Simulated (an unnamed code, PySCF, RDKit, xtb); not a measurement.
**Isomers of C2H8MoN2O, a sample narrowed down**

Which of a sample of isomers of C2H8MoN2O is the most stable in the gas at 298.15 K, and what are its properties? The sample is small against all isomers, and the most stable one of this formula need not be in it. One structure proposed beforehand is put among the starts (marked given), to see whether the search confirms or beats it.

Plan: many cheap relaxations first (GFN2-xTB), then density-functional screening, relaxation at PBE0-D4/def2-SVP, vibrations (at GFN2-xTB) and a final energy. The numbers are computed, not measured.

1 further run of the same task is left out (set aside as unsound or not needed).

### Step 1. Possible bonding patterns

Isomers were drawn by moving bonds and hydrogen atoms under normal valences; this is a sample, not all of them. O–O, O–halogen and N–halogen bonds and N–N–N chains are not drawn. That gives 1 candidate.

| label | SMILES | spin |
| --- | --- | --- |
| c633 | C[O][Mo]([CH3])(=[NH])=[NH] | singlet |

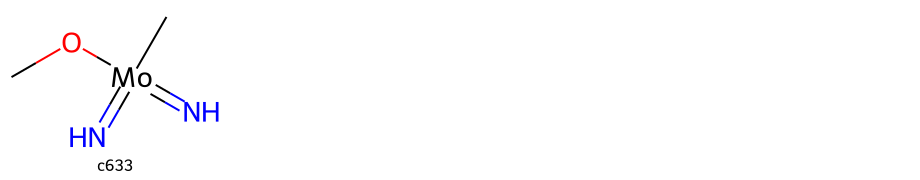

Structural formulas of the candidates.

Candidates are built by distance geometry, with a force field where one applies, in up to four conformers (letters a to d). 6 more come from a given structure, shaken or with two atoms exchanged.

### Step 2. First filter: tight binding

All 9 starts are relaxed the same way. One of them, c197 (given structure with two atoms exchanged), in full:

Contents of start.xyz:

```xyz
14
c197
C     -2.195200     1.197990    -0.520640
C      0.746130    -1.846960    -0.240020
Mo    -0.964910     0.684580    -0.157190
N      2.009310     0.865620    -0.574270
N      1.001660     0.105550     2.040550
O      0.668540     0.245140     0.340930
H     -2.941540     0.391150    -0.566710
H     -2.135410     1.681810    -1.509590
H     -2.529640     1.941460     0.221310
H      0.542240    -1.945230    -1.317070
H      1.704900    -2.341390    -0.050320
H     -0.023080    -2.422720     0.296170
H      2.829950     1.307060    -0.977790
H      1.287070     0.135930     3.014650
```

Command:

```
$ xtb start.xyz --gfn 2 --opt
```

Standard output, cut to the lines that bear on the results:

```text
* xtb version 6.7.1
[...]
          :  # basis functions                  38          :
[...]
          :  # electrons                        38          :
[...]
          :  Hamiltonian                  GFN2-xTB          :
[...]
          :  net charge                          0          :
          :  unpaired electrons                  0          :
[...]
   *** convergence criteria satisfied after 52 iterations ***
[...]
   *** GEOMETRY OPTIMIZATION CONVERGED AFTER 105 ITERATIONS ***
[...]
   *** convergence criteria satisfied after 3 iterations ***
[...]
         ::                     SUMMARY                     ::
         :::::::::::::::::::::::::::::::::::::::::::::::::::::
         :: total energy             -20.215543622903 Eh    ::
         :: gradient norm              0.000857995986 Eh/a0 ::
         :: HOMO-LUMO gap              0.727647370246 eV    ::
         ::.................................................::
         :: SCC energy               -20.376487490635 Eh    ::
         :: -> isotropic ES            0.035554846322 Eh    ::
         :: -> anisotropic ES         -0.002810352013 Eh    ::
         :: -> anisotropic XC          0.013290354649 Eh    ::
         :: -> dispersion             -0.009224354966 Eh    ::
         :: repulsion energy           0.160943867732 Eh    ::
         :: add. restraining           0.000000000000 Eh    ::
         :: total charge               0.000000000000 e     ::
         :::::::::::::::::::::::::::::::::::::::::::::::::::::
[...]
        19        2.0000           -0.3089767              -8.4077 (HOMO)
        20        0.0000           -0.2822361              -7.6800 (LUMO)
[...]
     #   Z          covCN         q      C6AA      α(0)
     1   6 C        3.673    -0.184    24.379     7.076
     2   6 C        3.671    -0.188    24.463     7.089
     3  42 Mo       4.646     0.269   379.116    40.047
     4   7 N        2.795    -0.191    25.141     7.447
     5   7 N        2.795    -0.191    25.144     7.447
     6   8 O        2.107    -0.196    17.238     5.607
     7   1 H        0.923     0.046     2.372     2.408
     8   1 H        0.923     0.053     2.283     2.363
     9   1 H        0.924     0.056     2.251     2.347
    10   1 H        0.927     0.054     2.274     2.358
    11   1 H        0.924     0.045     2.382     2.413
    12   1 H        1.716     0.067     2.104     2.264
    13   1 H        0.860     0.180     1.214     1.726
    14   1 H        0.860     0.181     1.208     1.722
[...]
molecular dipole:
                 x           y           z       tot (Debye)
 q only:       -0.479      -0.465      -0.294
   full:       -0.797      -0.739      -0.438       2.978
molecular quadrupole (traceless):
[...]
          | TOTAL ENERGY              -20.215543622903 Eh   |
          | GRADIENT NORM               0.000857995986 Eh/α |
          | HOMO-LUMO GAP               0.727647370246 eV   |
           -------------------------------------------------
[...]
```

### Step 3. The minima found

9 of the 9 relaxations converged; the search merged 4 into others by its test of bonds and energy. 5 distinct structures remain:

| label | start | SMILES after | spin | energy (kcal/mol) | note |
| --- | --- | --- | --- | --- | --- |
| c355 | altered | [CH3][O][MoH]1([CH3])[N][NH]1 ‡ | singlet | 0.0 |  |
| c633c | drawn | C[O][Mo]([CH3])(=[NH])=[NH] | singlet | 8.4 |  |
| c808 | altered | C[O][Mo]([CH3])(=[NH])=[NH] | triplet | 65.9 |  |
| c197 | altered | [CH3][Mo]12([H][CH2]1)[NH][O][NH]2 ‡ | singlet | 95.8 |  |
| c351 | altered | [CH][Mo]([CH3])([NH])[O].[NH3] ‡ | triplet | 115.2 | fell apart |

‡ marks the bonded skeleton alone, with all bonds drawn single: no Lewis structure was assigned that passes a check against the bond lengths.

GFN2-xTB has no spin polarisation, so it can't rank spin states and is rough for open shells.

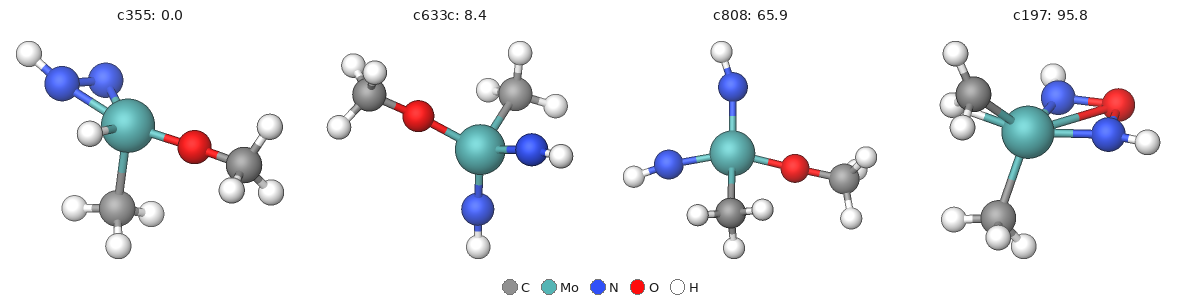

The 4 lowest minima that did not fall apart, with their GFN2-xTB energies in kcal/mol.

### Step 4. Screening with a density functional

A choice of the minima (the low ones first, few conformers of a pattern, up to a cap) and the lowest that fell apart get a single point at r2SCAN-D4/def2-SVP on the tight-binding geometry, and one at HF/STO-3G for comparison. Some singlets are also tried as triplets at the same geometry (label ending in t). The first, c633c:

Contents of input.yaml:

```yaml
crystal:
  periodic: [false, false, false]
  atoms:
    - {symbol: C, position_ang: [-1.231628, -0.935127, 0.582999]}
    - {symbol: C, position_ang: [-1.061928, 2.359314, -2.074842]}
    - {symbol: Mo, position_ang: [0.079727, 1.769092, -0.324292]}
    - {symbol: "N", position_ang: [-0.187386, 3.149774, 0.696684]}
    - {symbol: "N", position_ang: [1.678262, 1.715383, -1.003041]}
    - {symbol: O, position_ang: [-0.704343, 0.247725, 0.101000]}
    - {symbol: H, position_ang: [-0.423187, -1.594248, 0.938268]}
    - {symbol: H, position_ang: [-1.924224, -0.737121, 1.417220]}
    - {symbol: H, position_ang: [-1.780311, -1.455155, -0.216316]}
    - {symbol: H, position_ang: [-2.128622, 2.444608, -1.818164]}
    - {symbol: H, position_ang: [-0.763343, 3.314687, -2.519584]}
    - {symbol: H, position_ang: [-0.971371, 1.596704, -2.862902]}
    - {symbol: H, position_ang: [-0.188570, 3.947684, 1.324055]}
    - {symbol: H, position_ang: [2.655896, 1.749680, -1.273995]}
basis:
  gaussian:
    orbitals: def2-SVP
hamiltonian:
  xc: r2scan
  dispersion: d4
scf:
  lower_state_search: "off"
output: {orbitals: {seedname: orbitals}}
```

Command:

```
$ dft run input.yaml --threads 2 --pin off --max-ram 6090MiB --events-out events.jsonl --progress --plain --runs-dir runs
```

Standard output, cut to the lines that bear on the results:

```text
Warning: RAYON_NUM_THREADS=2 ignored (pool sized by the plan → 2); use --threads N
Functional definition: r2SCAN
  name "r2SCAN"
[...]
1570 factors; their error is unknown
[...]
mean field -9080.09435090 eV, -333.6873126866 hartree, gradient 7.4e-6 eV, S^2 0.000000; 0 other end points of the search recorded, 0 dependent functions left out
reference -9080.09437622 eV, -333.6873136169 hartree; 28, 28 occupied and 113, 113 virtual orbitals, 1570 factors
Total energy: -9080.18343070 eV, -333.6905863090 hartree
Checks for a lower state left out: stability, starts, cluster_reference, orbital_swaps, neighbouring_geometries, increment
```

It took 6.9 s on 2 threads of Intel Xeon at 2.50GHz (Skylake/Cascade Lake), shared host; peak memory 0.19 GiB.

Relative energies in kcal/mol, each column from its lowest structure that stays in one piece:

| label | SMILES | spin | GFN2-xTB | HF/STO-3G | r2SCAN-D4/def2-SVP |
| --- | --- | --- | --- | --- | --- |
| c633c | C[O][Mo]([CH3])(=[NH])=[NH] | singlet | 8.4 | 0.0 | 0.0 |
| c355 | [CH3][O][MoH]1([CH3])[N][NH]1 ‡ | singlet | 0.0 | 43.5 | 58.3 |
| c808 | C[O][Mo]([CH3])(=[NH])=[NH] | triplet | 65.9 | 36.8 | 70.1 |
| c351 | [CH][Mo]([CH3])([NH])[O].[NH3] ‡ | triplet | 115.2 | 68.1 | 74.5 |
| c355t | [CH3][O][MoH]1([CH3])[N][NH]1 ‡ | triplet | – | – | 96.1 |
| c197 | [CH3][Mo]12([H][CH2]1)[NH][O][NH]2 ‡ | singlet | 95.8 | 84.6 | 127.7 |
| c197t | [CH3][Mo]12([H][CH2]1)[NH][O][NH]2 ‡ | triplet | – | – | 139.6 |

‡ marks the bonded skeleton alone, with all bonds drawn single: no Lewis structure was assigned that passes a check against the bond lengths.

### Step 5. Refinement at PBE0-D4/def2-SVP

3 candidates are relaxed at PBE0-D4/def2-SVP (chosen among the lowest in one piece, with other spins of them). The first, c633c:

Changes to input.yaml since step 4:

```diff
@@ -18,9 +18,5 @@
 basis:
-  gaussian:
-    orbitals: def2-SVP
-hamiltonian:
-  xc: r2scan
-  dispersion: d4
-scf:
-  lower_state_search: "off"
-output: {orbitals: {seedname: orbitals}}
+  gaussian: {orbitals: def2-SVP}
+hamiltonian: {xc: pbe0, dispersion: d4}
+scf: {lower_state_search: "off"}
+relax: {f_tol: 0.006}
```

Command:

```
$ dft run input.yaml --threads 2 --pin off --max-ram 6090MiB --events-out events.jsonl --progress --plain --runs-dir runs
```

Standard output, cut to the lines that bear on the results:

```text
Warning: RAYON_NUM_THREADS=2 ignored (pool sized by the plan → 2); use --threads N
[...]
Functional definition: PBE0
  name "PBE0"
[...]
1597 factors; integrals over basis functions are off by at most 4.6e-4 eV
[...]
mean field -9074.06590500 eV, -333.4657713860 hartree, gradient 2.7e-6 eV, S^2 0.000000; 0 other end points of the search recorded, 0 dependent functions left out
[...]
reference -9074.06596050 eV, -333.4657734257 hartree; 28, 28 occupied and 113, 113 virtual orbitals, 1597 factors
relax step   1: F+E_penalty+E_count = -9074.35794703 eV  Δ(F+E_penalty+E_count) = +0.000e0 eV  max|allowed force component| = 3.798e0 eV/Å  Δτ_max = 0.0000 Å  (19 SCF iters, accepted)
[...]
relax step   5: F+E_penalty+E_count = -9074.69609728 eV  Δ(F+E_penalty+E_count) = -5.274e-2 eV  max|allowed force component| = 4.757e-1 eV/Å  Δτ_max = 0.2000 Å  (23 SCF iters, accepted)
[...]
Atom 5 at    -1.039476     0.132678    -0.119357 Å, force    -0.001424     0.000394     0.002515 eV/Å
Atom 6 at    -0.174670    -1.550096     0.706206 Å, force    -0.001817     0.001009     0.000253 eV/Å
Atom 7 at    -1.351985    -0.686612     1.748544 Å, force     0.000409    -0.000773    -0.002123 eV/Å
Atom 8 at    -1.923942    -1.643121     0.351806 Å, force     0.001637     0.000954     0.001061 eV/Å
Atom 9 at    -2.103831     2.756898    -2.113148 Å, force     0.000619    -0.000197     0.000152 eV/Å
Atom 10 at    -0.552134     3.524556    -2.571858 Å, force     0.000141    -0.000507     0.000475 eV/Å
Atom 11 at    -0.907775     1.857297    -3.121004 Å, force    -0.000356     0.000458    -0.000299 eV/Å
Atom 12 at    -0.110323     3.641258     1.346693 Å, force    -0.000809    -0.000076     0.000633 eV/Å
Atom 13 at     2.478826     1.693480    -0.834420 Å, force    -0.001072     0.000772     0.001406 eV/Å
Dipole moment:     0.160415    -0.097385     0.262479 e Å
Checks for a lower state left out: stability, starts, cluster_reference, orbital_swaps, neighbouring_geometries, increment
```

It took 2.9 min on 2 threads of Intel Xeon at 2.50GHz (Skylake/Cascade Lake), shared host; peak memory 0.37 GiB.

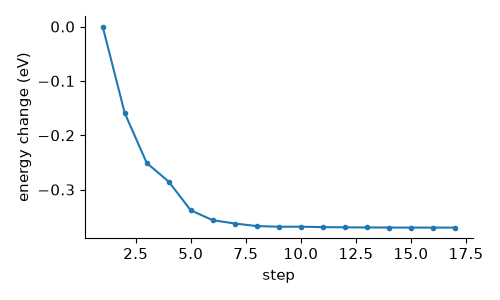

Energy along the run, all evaluated steps.

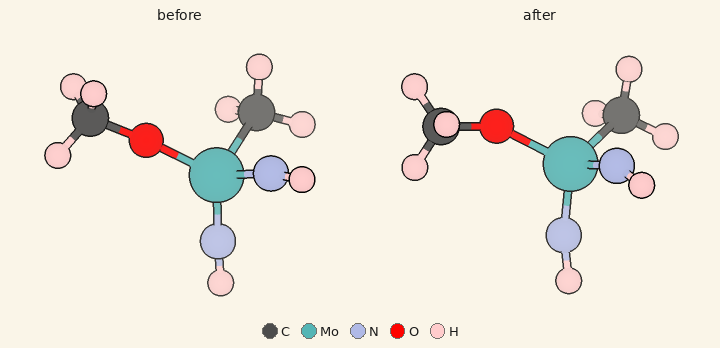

Before and after, at one scale.

After the run. Bond lengths: C2–Mo3 2.112 Å, Mo3–N4 1.725 Å, Mo3–N5 1.725 Å, C1–O6 1.388 Å, Mo3–O6 1.864 Å, C1–H7 1.105 Å, C1–H8 1.104 Å, C1–H9 1.103 Å, C2–H10 1.102 Å, C2–H11 1.099 Å, C2–H12 1.102 Å, N4–H13 1.017 Å, N5–H14 1.017 Å. Some angles: C2–Mo3–N4 103.9°, C2–Mo3–N5 104.0°, C2–Mo3–O6 110.6°, N4–Mo3–N5 110.5°, N4–Mo3–O6 113.5°, N5–Mo3–O6 113.5°, C1–O6–Mo3 148.4°, Mo3–C2–H10 108.4°, Mo3–C2–H11 112.2°, Mo3–C2–H12 108.5°.

### Step 6. After refinement

| label | spin | r2SCAN-D4/def2-SVP (kcal/mol) | PBE0-D4/def2-SVP, relaxed (kcal/mol) | time |
| --- | --- | --- | --- | --- |
| c633c | singlet | 0.0 | 0.0 | 2.9 min |
| c355 | singlet | 58.3 | 49.2 | 5.5 min |
| c808 | triplet | 70.1 | 55.3 | 9.7 min |

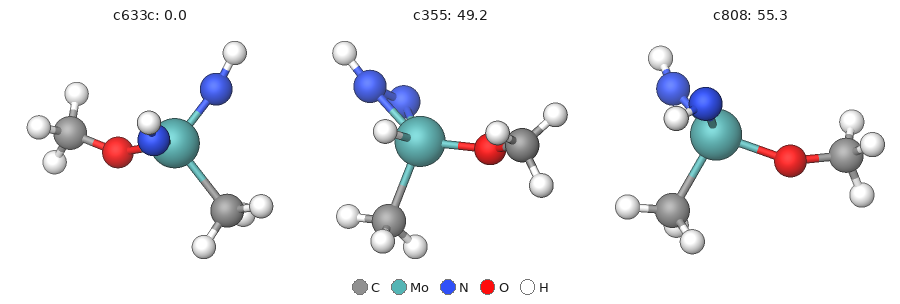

The relaxed structures, with energies at PBE0-D4/def2-SVP in kcal/mol.

### Step 7. Are they minima? Harmonic frequencies

The lowest few go on as finalists. In this search the thermal terms come from GFN2-xTB at its own nearest minimum. The first, c633c:

Contents of start.xyz:

```xyz
14
c633c
C     -1.119586    -0.978126     0.708869
C     -1.031987     2.575394    -2.294290
Mo    -0.191924     1.736549    -0.548017
N     -0.399871     2.964941     0.644757
N      1.477651     1.547905    -0.937690
O     -1.039476     0.132678    -0.119357
H     -0.174670    -1.550096     0.706206
H     -1.351985    -0.686612     1.748544
H     -1.923942    -1.643121     0.351806
H     -2.103831     2.756898    -2.113148
H     -0.552134     3.524556    -2.571858
H     -0.907775     1.857297    -3.121004
H     -0.110323     3.641258     1.346693
H      2.478826     1.693480    -0.834420
```

Command:

```
$ xtb start.xyz --gfn 2 --ohess tight
```

Standard output, cut to the lines that bear on the results:

```text
* xtb version 6.7.1
[...]
          :  # basis functions                  38          :
[...]
          :  # electrons                        38          :
[...]
          :  Hamiltonian                  GFN2-xTB          :
[...]
          :  net charge                          0          :
          :  unpaired electrons                  0          :
[...]
   *** convergence criteria satisfied after 17 iterations ***
[...]
   *** GEOMETRY OPTIMIZATION CONVERGED AFTER 17 ITERATIONS ***
[...]
   *** convergence criteria satisfied after 3 iterations ***
[...]
         ::                     SUMMARY                     ::
         :::::::::::::::::::::::::::::::::::::::::::::::::::::
         :: total energy             -20.354837159275 Eh    ::
         :: gradient norm              0.000479429816 Eh/a0 ::
         :: HOMO-LUMO gap              2.819340923425 eV    ::
         ::.................................................::
         :: SCC energy               -20.566999387792 Eh    ::
         :: -> isotropic ES            0.080397242456 Eh    ::
         :: -> anisotropic ES          0.010549639921 Eh    ::
         :: -> anisotropic XC          0.012490707938 Eh    ::
         :: -> dispersion             -0.008976509520 Eh    ::
         :: repulsion energy           0.212162228517 Eh    ::
         :: add. restraining           0.000000000000 Eh    ::
         :: total charge              -0.000000000000 e     ::
         :::::::::::::::::::::::::::::::::::::::::::::::::::::
[...]
        19        2.0000           -0.3369108              -9.1678 (HOMO)
        20                         -0.2333016              -6.3485 (LUMO)
[...]
molecular dipole:
                 x           y           z       tot (Debye)
 q only:       -0.609      -0.689      -0.127
   full:       -1.024      -1.422       0.018       4.454
molecular quadrupole (traceless):
[...]
          | TOTAL ENERGY              -20.354837159281 Eh   |
          | TOTAL ENTHALPY            -20.243300464690 Eh   |
          | TOTAL FREE ENERGY         -20.290028689784 Eh   |
          | GRADIENT NORM               0.000479258658 Eh/α |
[...]
```

### Step 8. Zero-point energy and free-energy terms

As xtb prints them, at 298.15 K, with its own treatment of low modes:

| label | SMILES | spin | lowest mode (cm⁻¹) | zero-point (kcal/mol) | G − E (kcal/mol) |
| --- | --- | --- | --- | --- | --- |
| c633c | C[O][Mo]([CH3])(=[NH])=[NH] | singlet | 35 | 63.0 | 40.7 |
| c355 | [CH3][O][MoH]1([CH3])[N][NH]1 ‡ | singlet | 52 | 62.5 | 40.7 |
| c808 | C[O][Mo]([CH3])(=[NH])=[NH] | triplet | 33 | 61.8 | 39.3 |

‡ marks the bonded skeleton alone, with all bonds drawn single: no Lewis structure was assigned that passes a check against the bond lengths.

### Step 9. Energies at the top level

Single points at CCSD(T)/def2-SVP on the refined geometries decide the order.

c633c, CCSD(T)/def2-SVP:

Contents of input.yaml:

```yaml
crystal:
  periodic: [false, false, false]
  atoms:
    - {symbol: C, position_ang: [-1.119586, -0.978126, 0.708869]}
    - {symbol: C, position_ang: [-1.031987, 2.575394, -2.294290]}
    - {symbol: Mo, position_ang: [-0.191924, 1.736549, -0.548017]}
    - {symbol: "N", position_ang: [-0.399871, 2.964941, 0.644757]}
    - {symbol: N, position_ang: [1.477651, 1.547905, -0.937690]}
    - {symbol: O, position_ang: [-1.039476, 0.132678, -0.119357]}
    - {symbol: H, position_ang: [-0.174670, -1.550096, 0.706206]}
    - {symbol: H, position_ang: [-1.351985, -0.686612, 1.748544]}
    - {symbol: H, position_ang: [-1.923942, -1.643121, 0.351806]}
    - {symbol: H, position_ang: [-2.103831, 2.756898, -2.113148]}
    - {symbol: H, position_ang: [-0.552134, 3.524556, -2.571858]}
    - {symbol: H, position_ang: [-0.907775, 1.857297, -3.121004]}
    - {symbol: H, position_ang: [-0.110323, 3.641258, 1.346693]}
    - {symbol: H, position_ang: [2.478826, 1.693480, -0.834420]}
basis:
  gaussian:
    orbitals: def2-SVP
correlation:
  method: ccsd_t
  frozen_orbitals: {Mo: 0, O: 1, C: 1, H: 0, "N": 1}
```

Command:

```
$ dft run input.yaml --threads 2 --pin off --max-ram 6090MiB --events-out events.jsonl --progress --plain --runs-dir runs
```

Standard output, cut to the lines that bear on the results:

```text
Warning: RAYON_NUM_THREADS=2 ignored (pool sized by the plan → 2); use --threads N
Functional definition: HF
  name "HF"
[...]
1457 factors; integrals over basis functions are off by at most 1.4e-3 eV
[...]
mean field -9018.61604081 eV, -331.4280264623 hartree, gradient 2.2e-6 eV, S^2 0.000000; 0 other end points of the search recorded, 0 dependent functions left out; unrestricted orbitals would lower it
5 core orbitals not correlated: weight in the atoms' cores, before any rotation towards them, 1.000 or more for the frozen orbitals, at most 0.000 for the correlated occupied ones
reference -9018.61604081 eV, -331.4280264623 hartree; 23, 23 occupied and 113, 113 virtual orbitals, 1457 factors
second order -34.76822920 eV of doubles, -0.00000000 eV of singles
cycle   1  -31.89840593 eV  change     2.9e0 eV  update   2.9e-1
[...]
cycle  12  -34.06256404 eV  change    2.6e-5 eV  update   1.6e-5
perturbative correction -1.71707750 eV, -0.0631014344 hartree
Total energy: -9054.39568236 eV, -332.7429040368 hartree
```

It took 1.9 min on 2 threads of Intel Xeon at 2.50GHz (Skylake/Cascade Lake), shared host; peak memory 1.4 GiB.

### Step 10. c633c at MP2/def2-TZVPP

Changes to input.yaml since step 9:

```diff
@@ -6,3 +6,3 @@
     - {symbol: Mo, position_ang: [-0.191924, 1.736549, -0.548017]}
-    - {symbol: "N", position_ang: [-0.399871, 2.964941, 0.644757]}
+    - {symbol: N, position_ang: [-0.399871, 2.964941, 0.644757]}
     - {symbol: N, position_ang: [1.477651, 1.547905, -0.937690]}
@@ -19,5 +19,5 @@
   gaussian:
-    orbitals: def2-SVP
+    orbitals: def2-TZVPP
 correlation:
-  method: ccsd_t
+  method: mp2
   frozen_orbitals: {Mo: 0, O: 1, C: 1, H: 0, "N": 1}
```

Command:

```
$ dft run input.yaml --threads 2 --pin off --max-ram 6090MiB --events-out events.jsonl --progress --plain --runs-dir runs
```

Standard output:

```text
Warning: RAYON_NUM_THREADS=2 ignored (pool sized by the plan → 2); use --threads N
[... 2 set-up lines as earlier in the session ...]
  exchange = exact_x
  correlation = 0
1979 factors; integrals over basis functions are off by at most 1.2e-3 eV
mean field evaluation 1: about -9017.7248 eV, gradient 7.3e1 eV
mean field evaluation 2: about -9018.0548 eV, gradient 7.3e1 eV
mean field evaluation 4: about -9027.4485 eV, gradient 1.5e1 eV
mean field evaluation 8: about -9027.9727 eV, gradient 1.3e0 eV
mean field evaluation 16: about -9027.9797 eV, gradient 2.7e-6 eV
mean field -9027.97971354 eV, -331.7721350882 hartree, gradient 3.0e-6 eV, S^2 0.000000; 0 other end points of the search recorded, 0 dependent functions left out; unrestricted orbitals would lower it
5 core orbitals not correlated: weight in the atoms' cores, before any rotation towards them, 1.000 or more for the frozen orbitals, at most 0.000 for the correlated occupied ones
reference -9027.97971354 eV, -331.7721350882 hartree; 23, 23 occupied and 295, 295 virtual orbitals, 1979 factors
second order -44.54468180 eV of doubles, -0.00000000 eV of singles
Total energy: -9072.52439534 eV, -333.4091219510 hartree
```

Run time: 40 s. Hardware: 2 threads of Intel Xeon at 2.50GHz (Skylake/Cascade Lake), shared host; peak memory 1 GiB.

(Part 1 of 2 ends here.)
